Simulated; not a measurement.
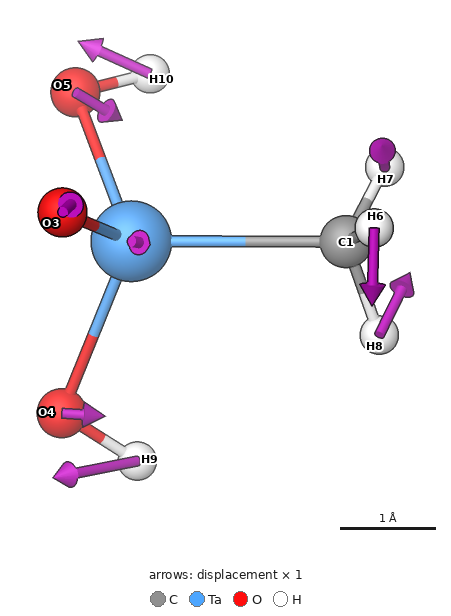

This is a relaxation of CH5O3Ta (coarse preliminary run). The starting structure is drawn; purple arrows show the displacements, at their true length. The two geometries are superimposed by the best rigid fit.

The picture is a ball-and-stick view, seen at a tilt.

The start comes from a force field.

These are results of an electronic-structure code, RKS PBE-D4/def2-SVP, not measurements. Settings: force threshold 0.03 eV/Å; at most 200 steps.

Question: Atoms of which element are displaced furthest, and by how much?

Answer: Hydrogen: up to 1.22 Å, against 0.69 Å for oxygen.

Question: What happened in the run?

Answer: After 18 accepted moves (22 points after the start) the energy has fallen by 47.3 kcal/mol. Largest force component: 4 eV/Å at the start, 0.02 eV/Å at the end. The line search rejected the trial steps at points 6, 11, 19, 21 of the run, counted from 0. An H atom moves most after the best rigid fit: 1.22 Å. By element the largest moves are H 1.22 Å, O 0.69 Å, Ta 0.38 Å, C 0.06 Å. Among the contacts that change: O–Ta 2.142 → 1.922 Å, O–Ta 2.081 → 1.922 Å, O–Ta 1.883 → 1.742 Å, C–Ta 2.270 → 2.168 Å. Among the angles between lasting bonds that change: Ta–O–H 104.4° → 131.2°, Ta–O–H 106.9° → 131.4°, O–Ta–O 109.0° → 115.4°. Among other motions, groups turn about O–Ta by about 135°, O–Ta by about 130°, C–Ta by about 60°. Cost: 33 s on 4 threads of Arm Neoverse V2 (shared host).
